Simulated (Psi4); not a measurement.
## SiH2SO: single-point calculation

SiH2SO, SMILES O[Si]S, computed with MP2/pcseg-2, RHF (Psi4 1.11).

The geometry comes from this level: PBE0-D4/def2-TZVP.

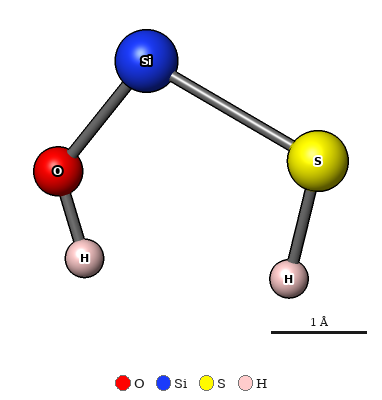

Fig. 1: The input geometry (ball-and-stick view, seen at a tilt). Bond lengths as drawn: H–O 0.96 Å, H–S 1.35 Å, O–Si 1.65 Å and S–Si 2.18 Å.

## Input (input.in)
```
memory 1600 mb

molecule geom {
  0 1
  O     -1.194700    -0.658900    -0.325800
  Si    -0.956800     0.951300    -0.079500
  S      1.167700     1.118600     0.360300
  H     -0.489400    -1.308100    -0.267200
  H      1.523000    -0.176500     0.270700
  symmetry c1
  no_reorient
  no_com
}

set {
  basis           pcseg-2
  reference       rhf
  puream          true
  e_convergence   1e-09
  d_convergence   1e-08
  scf_type        pk
  num_frozen_docc 11
  mp2_type        conv
}

energy('mp2')
```

Run as:
```bash
psi4 input.in input.out -n 1
```

## The program's output
```
Psi4 1.11 release

   => Loading Basis Set <=

    Name: PCSEG-2
    Role: ORBITAL
    Keyword: BASIS

         ---------------------------------------------------------
                                   SCF
                              RHF Reference
                        1 Threads,   1525 MiB Core
         ---------------------------------------------------------

  ==> Geometry <==

    Molecular point group: c1
    Full point group: C1

    Geometry (in Angstrom), charge = 0, multiplicity = 1:

       Center              X                  Y                   Z               Mass
    ------------   -----------------  -----------------  -----------------  -----------------
         O           -1.194700000000    -0.658900000000    -0.325800000000    15.994914619570
         SI          -0.956800000000     0.951300000000    -0.079500000000    27.976926534650
         S            1.167700000000     1.118600000000     0.360300000000    31.972071174400
         H           -0.489400000000    -1.308100000000    -0.267200000000     1.007825032230
         H            1.523000000000    -0.176500000000     0.270700000000     1.007825032230

  Running in c1 symmetry.

  Rotational constants: A =      0.31615  B =      0.13876  C =      0.09644 [cm^-1]
  Rotational constants: A =   9477.97493  B =   4159.79930  C =   2891.05475 [MHz]
  Nuclear repulsion =  133.931581772827599

  Charge       = 0
  Multiplicity = 1
  Electrons    = 40
  Nalpha       = 20
  Nbeta        = 20

  ==> Algorithm <==

  SCF Algorithm Type is PK.
  DIIS enabled.
  MOM disabled.
  Fractional occupation disabled.
  Guess Type is SAD.
  Energy threshold   = 1.00e-09
  Density threshold  = 1.00e-08
  Integral threshold = 1.00e-12

  ==> Primary Basis <==

  Basis Set: PCSEG-2
    Blend: PCSEG-2
    Number of shells: 46
    Number of basis functions: 126
    Number of Cartesian functions: 143
    Spherical Harmonics?: true
    Max angular momentum: 3

  ==> Integral Setup <==

  Using in-core PK algorithm.
   Calculation information:
      Number of atoms:                   5
      Number of AO shells:              46
      Number of primitives:             96
      Number of atomic orbitals:       143
      Number of basis functions:       126

      Integral cutoff                 1.00e-12
      Number of threads:                 1

  Performing in-core PK
  Using 64024002 doubles for integral storage.
  We computed 534628 shell quartets total.
  Whereas there are 584821 unique shell quartets.

  ==> DiskJK: Disk-Based J/K Matrices <==

    J tasked:                  Yes
    K tasked:                  Yes
    wK tasked:                  No
    Memory [MiB]:             1144
    Schwarz Cutoff:          1E-12

  Minimum eigenvalue in the overlap matrix is 4.1486958690E-03.
  Reciprocal condition number of the overlap matrix is 7.1418420178E-04.
    Using symmetric orthogonalization.

  ==> Pre-Iterations <==

  SCF Guess: Superposition of Atomic Densities via on-the-fly atomic UHF (no occupation information).

   -------------------------
    Irrep   Nso     Nmo
   -------------------------
     A        126     126
   -------------------------
    Total     126     126
   -------------------------

  ==> Iterations <==

                        Total Energy        Delta E     RMS |[F,P]|

   @RHF iter SAD:  -761.77374043283851   -7.61774e+02   0.00000e+00
   @RHF iter   1:  -762.47835353835535   -7.04613e-01   3.93253e-03 DIIS/ADIIS
   @RHF iter   2:  -762.54792904074372   -6.95755e-02   2.57912e-03 DIIS/ADIIS
   @RHF iter   3:  -762.58393628301974   -3.60072e-02   3.37700e-04 DIIS/ADIIS
   @RHF iter   4:  -762.58538457915756   -1.44830e-03   1.06573e-04 DIIS/ADIIS
   @RHF iter   5:  -762.58559036424094   -2.05785e-04   2.65267e-05 DIIS
   @RHF iter   6:  -762.58561031041950   -1.99462e-05   7.62507e-06 DIIS
   @RHF iter   7:  -762.58561222951664   -1.91910e-06   2.39424e-06 DIIS
   @RHF iter   8:  -762.58561244690134   -2.17385e-07   7.52042e-07 DIIS
   @RHF iter   9:  -762.58561246689555   -1.99942e-08   2.12628e-07 DIIS
   @RHF iter  10:  -762.58561246834086   -1.44530e-09   5.98610e-08 DIIS
   @RHF iter  11:  -762.58561246847057   -1.29717e-10   1.48696e-08 DIIS
   @RHF iter  12:  -762.58561246847671   -6.13909e-12   4.04371e-09 DIIS
  Energy and wave function converged.

  ==> Post-Iterations <==

    Orbital Energies [Eh]
    ---------------------

    Doubly Occupied:

       1A    -91.905099     2A    -68.772053     3A    -20.579259
       4A     -8.949065     5A     -6.631808     6A     -6.630591
       7A     -6.630280     8A     -6.158733     9A     -4.262357
      10A     -4.262251    11A     -4.260966    12A     -1.367453
      13A     -0.972383    14A     -0.765730    15A     -0.618743
      16A     -0.577603    17A     -0.553702    18A     -0.469783
      19A     -0.395158    20A     -0.349675

    Virtual:

      21A      0.044753    22A      0.087567    23A      0.104295
      24A      0.140329    25A      0.177518    26A      0.234004
      27A      0.246892    28A      0.295431    29A      0.302541
      30A      0.366039    31A      0.404811    32A      0.426465
      33A      0.456731    34A      0.493419    35A      0.502080
      36A      0.508221    37A      0.583963    38A      0.596799
      39A      0.650231    40A      0.658531    41A      0.732724
      42A      0.733162    43A      0.766047    44A      0.792707
      45A      0.889044    46A      0.911998    47A      0.944260
      48A      1.018147    49A      1.037767    50A      1.097474
      51A      1.177270    52A      1.188820    53A      1.251532
      54A      1.324382    55A      1.331686    56A      1.392086
      57A      1.429567    58A      1.589655    59A      1.623529
      60A      1.662229    61A      1.737710    62A      1.782098
      63A      1.795153    64A      1.817532    65A      1.895330
      66A      1.973669    67A      2.086667    68A      2.101976
      69A      2.139212    70A      2.151099    71A      2.189321
      72A      2.228108    73A      2.248861    74A      2.313329
      75A      2.342013    76A      2.370466    77A      2.393841
      78A      2.470205    79A      2.536061    80A      2.571198
      81A      2.743594    82A      2.766885    83A      2.790535
      84A      2.989101    85A      3.401799    86A      3.507806
      87A      3.515485    88A      3.546787    89A      3.619207
      90A      3.768682    91A      3.840419    92A      3.886043
      93A      3.929364    94A      3.937738    95A      3.985509
      96A      4.109641    97A      4.110936    98A      4.179123
      99A      4.198329   100A      4.278131   101A      4.369556
     102A      4.480979   103A      4.481888   104A      4.512414
     105A      4.538319   106A      4.613073   107A      4.722379
     108A      4.787936   109A      4.936645   110A      4.947929
     111A      5.039453   112A      5.051319   113A      5.070703
     114A      5.179000   115A      5.324219   116A      5.348918
     117A      6.401933   118A      6.455816   119A      6.667232
     120A      6.774430   121A      6.861302   122A      7.100388
     123A      7.368206   124A      7.743910   125A     13.988818
     126A     25.773957

    Final Occupation by Irrep:
              A
    DOCC [    20 ]
    NA   [    20 ]
    NB   [    20 ]

  @RHF Final Energy:  -762.58561246847671

   => Energetics <=

    Nuclear Repulsion Energy =            133.9315817728275988
    One-Electron Energy =               -1322.8090029869340469
    Two-Electron Energy =                 426.2918087456298508
    Total Energy =                       -762.5856124684767110

Computation Completed

Properties will be evaluated at   0.000000,   0.000000,   0.000000 [a0]

Properties computed using the SCF density matrix

 Multipole Moments:

 ------------------------------------------------------------------------------------
     Multipole            Electronic (a.u.)      Nuclear  (a.u.)        Total (a.u.)
 ------------------------------------------------------------------------------------

 L = 1.  Multiply by 2.5417464519 to convert [e a0] to [Debye]
 Dipole X            :          6.3918094           -6.1151537            0.2766557
 Dipole Y            :        -46.9519739           46.2227010           -0.7292729
 Dipole Z            :         -3.9074808            3.8718599           -0.0356209
 Magnitude           :                                                    0.7807984

 ------------------------------------------------------------------------------------

	total time  =          5 seconds =       0.08 minutes
 MINTS: Wrapper to libmints.

   Calculation information:
      Number of threads:                 1
      Number of atoms:                   5
      Number of AO shells:              46
      Number of SO shells:              46
      Number of primitives:             96
      Number of atomic orbitals:       143
      Number of basis functions:       126

      Number of irreps:                  1
      Integral cutoff                 1.00e-12
      Number of functions per irrep: [ 126 ]

 OEINTS: Overlap, kinetic, potential, dipole, and quadrupole integrals
         stored in file 35.

      Computing two-electron integrals...done
      Computed 29047488 non-zero two-electron integrals.
        Stored in file 33.

  Module OCC Options:
  ----------------------------------------------------------------------------
  ACTIVE                        => (empty)
  BASIS_RELATIVISTIC            => (empty)
  BENCH                         => (empty)
  CACHELEVEL                    => (empty)
  CCL_ENERGY                    => (empty)
  CC_MAXITER                    => (empty)
  CC_TYPE                       => (empty)
  CEPA_OS_SCALE                 => (empty)
  CEPA_SOS_SCALE                => (empty)
  CEPA_SS_SCALE                 => (empty)
  CEPA_TYPE                     => (empty)
  CI_TYPE                       => (empty)
  CUBEPROP_BASIS_FUNCTIONS      => (empty)
  CUBEPROP_FILEPATH             => (empty)
  CUBEPROP_ISOCONTOUR_THRESHOLD => (empty)
  CUBEPROP_ORBITALS             => (empty)
  CUBEPROP_TASKS                => (empty)
  CUBIC_BASIS_TOLERANCE         => (empty)
  CUBIC_BLOCK_MAX_POINTS        => (empty)
  CUBIC_GRID_OVERAGE            => (empty)
  CUBIC_GRID_SPACING            => (empty)
  CUTOFF                        => (empty)
  DDX                           => (empty)
  DEBUG                         => (empty)
  DERTYPE                       => (empty)
  DF_BASIS_CC                   => (empty)
  DIE_IF_NOT_CONVERGED          => (empty)
  DIIS_MAX_VECS                 => (empty)
  DIIS_MIN_VECS                 => (empty)
  DKH_ORDER                     => (empty)
  DOCC                          => (empty)
  DO_DIIS                       => (empty)
  DO_LEVEL_SHIFT                => (empty)
  DO_SCS                        => (empty)
  DO_SOS                        => (empty)
  E3_SCALE                      => (empty)
  EA_POLES                      => (empty)
  EKT_EA                        => (empty)
  EKT_IP                        => (empty)
  EP_EA_POLES                   => (empty)
  EP_IP_POLES                   => (empty)
  EP_MAXITER                    => (empty)
  EXTERNAL_POTENTIAL_SYMMETRY   => (empty)
  E_CONVERGENCE                 => 1e-09           !
  FREEZE_CORE                   => (empty)
  FREEZE_CORE_POLICY            => (empty)
  FROZEN_DOCC                   => (empty)
  FROZEN_UOCC                   => (empty)
  INTEGRAL_PACKAGE              => (empty)
  IP_POLES                      => (empty)
  LEVEL_SHIFT                   => (empty)
  LITERAL_CFOUR                 => (empty)
  LS_THC_BASIS_TOLERANCE        => (empty)
  LS_THC_DF                     => (empty)
  LS_THC_PRUNING_SCHEME         => (empty)
  LS_THC_RADIAL_POINTS          => (empty)
  LS_THC_SPHERICAL_POINTS       => (empty)
  LS_THC_S_EPSILON              => (empty)
  LS_THC_WEIGHTS_TOLERANCE      => (empty)
  MAT_NUM_COLUMN_PRINT          => (empty)
  MAX_MOGRAD_CONVERGENCE        => (empty)
  MAX_RADIAL_MOMENT             => (empty)
  MBIS_D_CONVERGENCE            => (empty)
  MBIS_MAXITER                  => (empty)
  MBIS_PRUNING_SCHEME           => (empty)
  MBIS_RADIAL_POINTS            => (empty)
  MBIS_SPHERICAL_POINTS         => (empty)
  MOGRAD_DAMPING                => (empty)
  MOLDEN_WITH_VIRTUAL           => (empty)
  MO_MAXITER                    => (empty)
  MO_READ                       => (empty)
  MO_STEP_MAX                   => (empty)
  MO_WRITE                      => (empty)
  MP2_OS_SCALE                  => (empty)
  MP2_SOS_SCALE                 => (empty)
  MP2_SOS_SCALE2                => (empty)
  MP2_SS_SCALE                  => (empty)
  MP2_TYPE                      => CONV            !
  MP_TYPE                       => (empty)
  NAT_ORBS                      => (empty)
  NUM_FROZEN_DOCC               => 11              !
  NUM_FROZEN_UOCC               => (empty)
  NUM_GPUS                      => (empty)
  OCC_ORBS_PRINT                => (empty)
  OEPROP                        => (empty)
  OPT_METHOD                    => (empty)
  ORBITAL_OPTIMIZER_PACKAGE     => (empty)
  ORB_OPT                       => FALSE           !
  ORB_RESP_SOLVER               => (empty)
  ORTH_TYPE                     => (empty)
  OS_SCALE                      => (empty)
  PARENT_SYMMETRY               => (empty)
  PCG_BETA_TYPE                 => (empty)
  PCG_CONVERGENCE               => (empty)
  PCG_MAXITER                   => (empty)
  PCM                           => (empty)
  PE                            => (empty)
  PRINT                         => (empty)
  PRINT_NOONS                   => (empty)
  PROPERTIES                    => (empty)
  PROPERTIES_ORIGIN             => (empty)
  PUREAM                        => TRUE            !
  QC_MODULE                     => (empty)
  RAS1                          => (empty)
  RAS2                          => (empty)
  RAS3                          => (empty)
  RAS4                          => (empty)
  RELATIVISTIC                  => (empty)
  RELAXED                       => (empty)
  REMP_A                        => (empty)
  RESTRICTED_DOCC               => (empty)
  RESTRICTED_UOCC               => (empty)
  RMS_MOGRAD_CONVERGENCE        => (empty)
  R_CONVERGENCE                 => (empty)
  SCF_TYPE                      => PK              !
  SCREENING                     => (empty)
  SCS_TYPE                      => (empty)
  SOCC                          => (empty)
  SOS_TYPE                      => (empty)
  SPIN_SCALE_TYPE               => NONE            !
  SS_SCALE                      => (empty)
  SYMMETRIZE                    => (empty)
  TPDM_ABCD_TYPE                => (empty)
  WFN                           => (empty)
  WFN_TYPE                      => OMP2            !
  WRITER_FILE_LABEL             => (empty)
  ZORA_BASIS_TOLERANCE          => (empty)
  ZORA_NR_DEBUG                 => (empty)
  ZORA_PRUNING_SCHEME           => (empty)
  ZORA_RADIAL_POINTS            => (empty)
  ZORA_SPHERICAL_POINTS         => (empty)

 ==============================================================================
 ==============================================================================
 ==============================================================================

                             MP2

 ==============================================================================
 ==============================================================================
 ==============================================================================

	MO spaces per irreps...

	IRREP   FC    OCC   VIR  FV
	==============================
	   A    11     9   106    0
	==============================

	Memory is   1600 MB
	Cost of iabc is    176 MB
	Cost of abcd is    960 MB
	Switching to the incore algorithm for iabc..
	Switching to the incore algorithm for abcd..

	Computing MP2 energy using SCF MOs (Canonical MP2)...
	==============================================================================
	Nuclear Repulsion Energy (a.u.)    :   133.93158177282760
	SCF Energy (a.u.)                  :  -762.58561246847671
	REF Energy (a.u.)                  :  -762.58561246847671
	Alpha-Alpha Contribution (a.u.)    :    -0.06028913800805
	Alpha-Beta Contribution (a.u.)     :    -0.38017006682939
	Beta-Beta Contribution (a.u.)      :    -0.06028913800805
	Scaled_SS Correlation Energy (a.u.):    -0.04019275867204
	Scaled_OS Correlation Energy (a.u.):    -0.45620408019527
	SCS-MP2 Total Energy (a.u.)        :  -763.08200930734392
	SOS-MP2 Total Energy (a.u.)        :  -763.04181654867193
	SCSN-MP2 Total Energy (a.u.)       :  -762.79783023426512
	SCS-MP2-VDW Total Energy (a.u.)    :  -763.13251929202647
	SOS-PI-MP2 Total Energy (a.u.)     :  -763.11785056203792
	MP2 Correlation Energy (a.u.)      :    -0.50074834284550
	MP2 Total Energy (a.u.)            :  -763.08636081132227
	==============================================================================

	total time  =          4 seconds =       0.07 minutes

    Psi4 run time: 0:00:11.13
```

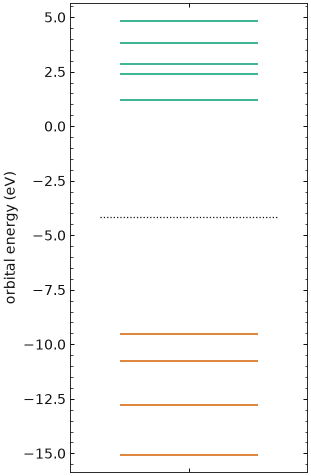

Fig. 2: Orbital energies near the frontier (SCF reference); the dotted line parts filled from empty levels, and levels within 0.02 eV of each other stand side by side. Highest filled −9.52 eV, lowest empty 1.22 eV, 10.74 eV apart.

## Results in brief

```tsv
quantity	value
outcome	converged
total energy	−763.086361 hartree
SCF energy	−762.585612 hartree
MP2 energy	−763.086361 hartree
correlation energy	−0.500748 hartree
basis functions	126
HOMO of the SCF reference	−9.52 eV
LUMO of the SCF reference	1.22 eV
hardware	1 thread of Intel Xeon @ 2.90GHz (Ice Lake), 64 GiB of memory available, shared host
wall time	12 s
peak memory	0.98 GiB
```
